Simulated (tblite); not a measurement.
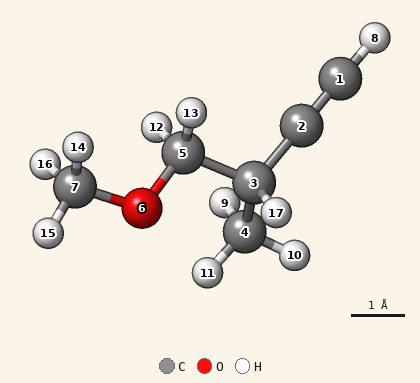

The input geometry (ball-and-stick view, seen at a tilt; atoms are numbered from 1 in the order of the input). Bond lengths as drawn: C–C 1.20 to 1.53 Å, C–H 1.05 to 1.10 Å and C–O 1.40 to 1.41 Å.

## C6H10O: frequency calculation

System: C6H10O.
Method: GFN2-xTB harmonic vibrations, gas phase (tblite 0.8.0).

**Output**
```
mode    cm-1     km/mol
  1      75.0      0.02
  2      87.6      7.11
  3     119.9      1.04
  4     183.3      0.90
  5     201.0      0.56
  6     226.9      4.17
  7     271.7      1.62
  8     338.4      1.25
  9     416.8      0.84
 10     469.4      1.06
 11     495.3      1.99
 12     661.4     18.33
 13     668.9     21.35
 14     873.5      2.49
 15     931.7      3.95
 16     963.1      7.80
 17     998.6     34.56
 18    1076.1      1.99
 19    1115.1     58.33
 20    1123.7     52.46
 21    1130.4      1.58
 22    1151.8      7.45
 23    1172.6      7.42
 24    1224.4     11.89
 25    1265.3      5.44
 26    1295.6      1.29
 27    1351.7      9.39
 28    1398.4      3.23
 29    1409.5      0.90
 30    1469.9      5.08
 31    1488.1      6.89
 32    1490.7      4.01
 33    1493.3      0.37
 34    1499.2      1.02
 35    2293.5     12.91
 36    2830.8     75.79
 37    2866.2     49.84
 38    2887.8     60.56
 39    2913.3     58.99
 40    2923.0     37.28
 41    3028.7     22.61
 42    3034.3     37.79
 43    3043.1     29.78
 44    3054.9     18.38
 45    3395.6      3.47
ZPE 373.292  H(298)-E 399.412  G(298)-E 286.638 kJ/mol  S 378.25 J/(mol K)
```

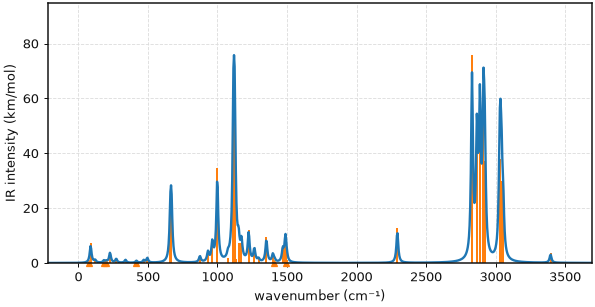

Harmonic infrared spectrum, unscaled: sticks (degenerate modes added up, dark ones marked on the axis) with a Lorentzian envelope of 16 cm⁻¹ full width, scaled to the tallest stick. 45 modes from 75 to 3396 cm⁻¹, none imaginary. The strongest line is at 2831 cm⁻¹ (76 km/mol).

The run was set up as follows.

**Input**
```
{"job": {"kind": "ir", "xc": "GFN2-xTB", "basis": "xTB"}, "charge": 0, "multiplicity": 1}
C      2.331513     2.291786    -0.526843
C      1.729872     1.350171    -0.099016
C      1.004123     0.193545     0.393335
C      1.569703    -1.093333    -0.211464
C     -0.488010     0.339104     0.068273
O     -1.193622    -0.688488     0.726252
C     -2.568683    -0.668751     0.457694
H      2.865691     3.118524    -0.889640
H      1.516846    -1.055539    -1.297635
H      2.608833    -1.224419     0.080484
H      0.988878    -1.940347     0.142846
H     -0.642447     0.272401    -1.020618
H     -0.853136     1.324447     0.401913
H     -3.025329     0.275808     0.780323
H     -3.008312    -1.492889     1.015783
H     -2.768613    -0.804474    -0.613220
H      1.103367     0.150261     1.484229
```

The first line tells a small driver script what to run in tblite; the rest is the geometry in Å.

Run as:
```bash
OMP_NUM_THREADS=1 python <driver script> task.json out
```

**Summary**

| quantity | value |
| --- | --- |
| outcome | converged |
| total energy | −596.7589 eV |
| zero-point energy | 89.2190 kcal/mol |
| hardware | 1 CPU thread, shared host |
| peak memory | 0.52 GiB |

The GFN2-xTB harmonic vibrations run behind this (17 atoms in its input) took 0.41 s of wall time on one thread of Arm Neoverse V2. The machine was shared with other jobs, which can slow a run.
